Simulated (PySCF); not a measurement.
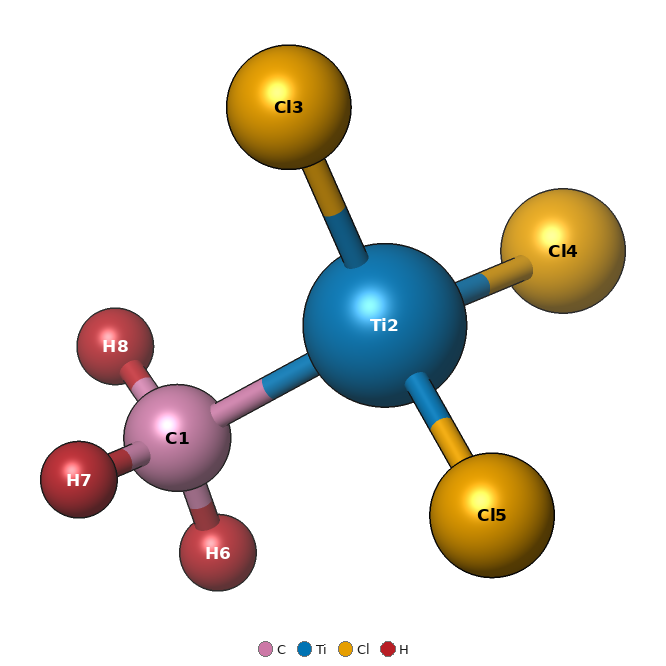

The species is neutral and a spin singlet. Computed geometry: GFN2-xTB optimisation. No frequency run is at hand to confirm it as a minimum. Method: delta-SCF UKS SCAN, pcX-2 on the ionised atom, pcseg-1 elsewhere, spin-free X2C (PySCF 2.14.0).

Give the core-electron binding energies (to vacuum; p and d levels without spin–orbit splitting) of C1 1s, Cl3 1s, Cl3 2p.

```
atom  level  binding energy (eV)
  C1     1s                290.1
 Cl3     1s               2828.5
 Cl3     2p                206.5
```

The geometry is semi-empirical. Around Ti such bond lengths and angles can be off by a tenth of an ångström or more and by several degrees, and values that hang on the shape move with them.

Timing: the PySCF run behind this (8 atoms in its input) took 20 s of wall time on one thread (processor not recorded).
